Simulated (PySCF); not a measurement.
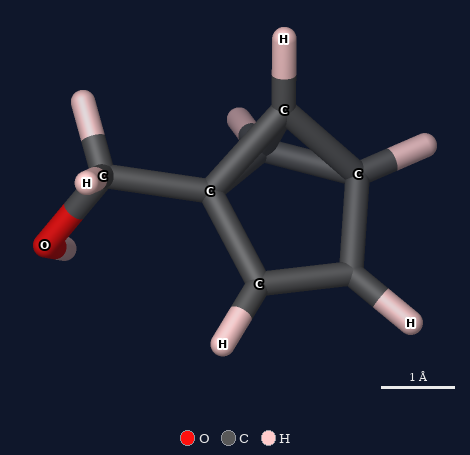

Fig. 1: The structure (stick view, seen at a tilt). Bond lengths as drawn: C–C 1.33 to 1.52 Å, C–H 1.07 to 1.10 Å, C–O 1.41 Å and H–O 0.96 Å.

**Run report: C7H8O, NMR shielding calculation**

The run: NMR shielding calculation of C7H8O. Method and program: GIAO PBE0/pcSseg-1 NMR shielding, non-relativistic, gas phase (PySCF 2.14.0).

The geometry comes from this level: GFN2-xTB. Figures and captions count atoms from 1; the log counts them from 0 in places.

Output
```
coarse grid: 13648 points
cycle   1  E = -346.0698896545  dE =  1.682e+00  |g| = 6.529e-01  |ddm| = 3.888e+00
cycle   2  E = -346.0130743397  dE =  5.682e-02  |g| = 8.778e-01  |ddm| = 1.503e+00
cycle   3  E = -346.1560537030  dE = -1.430e-01  |g| = 7.333e-02  |ddm| = 9.189e-01
cycle   4  E = -346.1569272584  dE = -8.736e-04  |g| = 3.460e-02  |ddm| = 1.067e-01
cycle   5  E = -346.1571947660  dE = -2.675e-04  |g| = 7.307e-03  |ddm| = 5.054e-02
cycle   6  E = -346.1572036370  dE = -8.871e-06  |g| = 3.577e-03  |ddm| = 1.096e-02
cycle   7  E = -346.1572065749  dE = -2.938e-06  |g| = 8.218e-04  |ddm| = 3.757e-03
final grid: 132640 points
cycle   8  E = -346.2159109341  dE = -4.219e-05  |g| = 9.950e-03  |ddm| = 4.991e-02
cycle   9  E = -346.2158939023  dE =  1.703e-05  |g| = 1.368e-02  |ddm| = 2.664e-02
cycle  10  E = -346.2159330950  dE = -3.919e-05  |g| = 1.134e-03  |ddm| = 1.492e-02
cycle  11  E = -346.2159333650  dE = -2.700e-07  |g| = 2.422e-04  |ddm| = 1.240e-03
cycle  12  E = -346.2159333732  dE = -8.200e-09  |g| = 1.424e-04  |ddm| = 4.280e-04
cycle  13  E = -346.2159333780  dE = -4.765e-09  |g| = 3.388e-05  |ddm| = 1.603e-04
cycle  14  E = -346.2159333782  dE = -2.466e-10  |g| = 1.052e-05  |ddm| = 4.287e-05
```

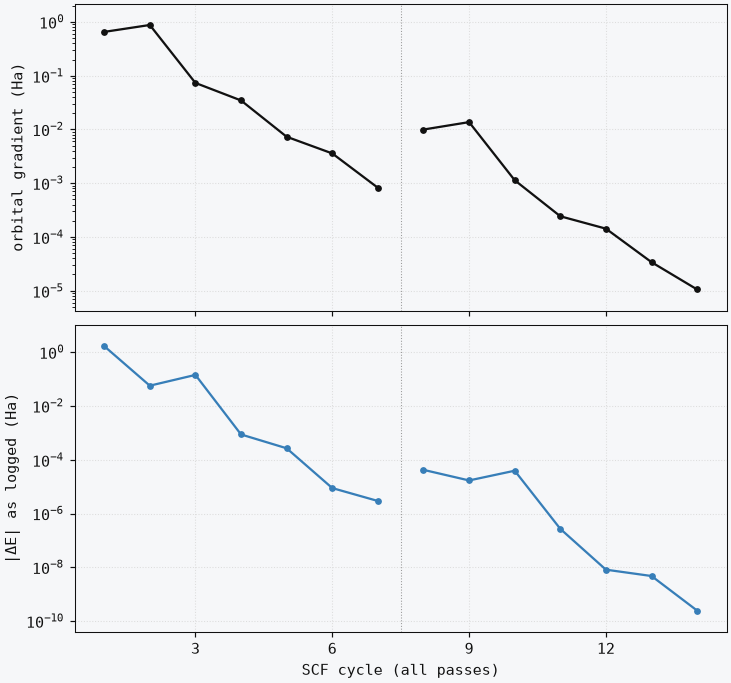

Fig. 2: Convergence of the self-consistent field: orbital gradient and size of the energy change against the SCF cycle. The dotted line marks the change from a coarse to the final integration grid. The first 7 cycles use a coarse grid, the final grid takes over at cycle 8, and the field converges after 14 cycles in all.

```
converged SCF energy = -346.2159333782

GIAO shielding tensors (ppm)
atom      isotropic    diamagn.    paramagn.     s11        s22        s33       span
  0 O      288.829     387.759     -98.931    239.469    287.429    339.587    100.118
  1 C      121.670     235.986    -114.316     95.180    113.947    155.881     60.701
  2 C      131.747     250.826    -119.079     97.437    105.987    191.818     94.380
  3 C       44.813     245.675    -200.862    -70.266     58.345    146.360    216.626
  4 C       43.455     251.455    -208.000    -71.671     56.753    145.283    216.953
  5 C      149.283     255.238    -105.956    122.963    124.119    200.766     77.803
  6 C      130.792     247.323    -116.531     14.036    179.810    198.530    184.495
  7 C      132.707     249.076    -116.369     22.625    178.326    197.171    174.546
  8 H       31.643      32.017      -0.374     22.639     30.875     41.416     18.777
  9 H       28.153      28.318      -0.165     22.598     29.787     32.072      9.474
 10 H       27.537      27.023       0.514     22.560     28.069     31.982      9.422
 11 H       25.323      30.670      -5.347     24.451     24.930     26.587      2.136
 12 H       25.427      31.020      -5.593     24.495     25.209     26.578      2.083
 13 H       30.041      32.586      -2.546     24.387     26.620     39.115     14.728
 14 H       27.781      32.591      -4.811     21.085     27.034     35.223     14.138
 15 H       27.861      32.950      -5.089     21.195     26.916     35.474     14.279
```

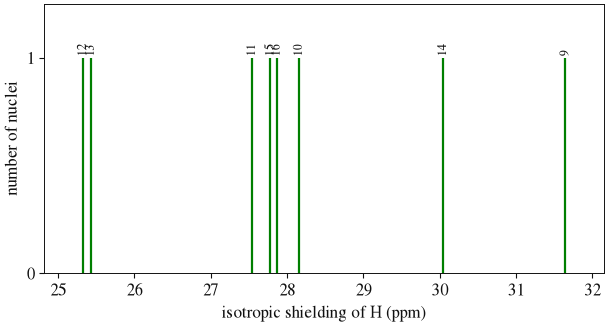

Fig. 3: Isotropic shieldings of the hydrogen nuclei in this fixed geometry, labelled by atom number; shielding grows to the right, so chemical shift grows to the left. The least shielded is H12 (25.3 ppm), the most shielded H9 (31.6 ppm).

The run was set up as follows.

The input
```
{"job": {"kind": "nmr", "xc": "PBE0", "basis": "pcSseg-1", "pop": false}, "charge": 0, "multiplicity": 1}
O      2.416131     0.899902    -0.655267
C      1.673552     0.546975     0.490106
C      0.247243     0.183665     0.167085
C     -0.670729     1.141485    -0.522756
C     -1.824785     0.496690    -0.660760
C     -1.607739    -0.846384    -0.054351
C     -0.152626    -1.231354    -0.233804
C     -0.586488    -0.720687     1.058748
H      2.307768     0.207838    -1.317316
H      2.155654    -0.290884     1.018347
H      1.703414     1.427248     1.138744
H     -0.384891     2.129563    -0.822536
H     -2.745223     0.821379    -1.103428
H     -2.384657    -1.594562    -0.018529
H      0.365765    -2.106462    -0.567959
H     -0.519987    -1.055466     2.072267
```

The first line tells a small driver script what to run in PySCF; the rest is the geometry in Å.

Launched with:
```bash
OMP_NUM_THREADS=1 python <driver script> task.json out
```

Results in brief

- outcome: converged
- total energy: −346.215933 hartree
- HOMO: −6.40 eV
- LUMO: 0.18 eV
- dipole moment: 2.20 D
- isotropic shielding, O: 288.8 ppm
- isotropic shielding, C: 43.5 to 149.3 ppm
- isotropic shielding, H: 25.3 to 31.6 ppm
- hardware: 1 CPU thread, shared host
- wall time: 24 s
- peak memory: 0.86 GiB

Remarks

Settings noted for this run: PBE0/pcSseg-1.

Hardware: one thread of Arm Neoverse V1. The machine was shared with other jobs.
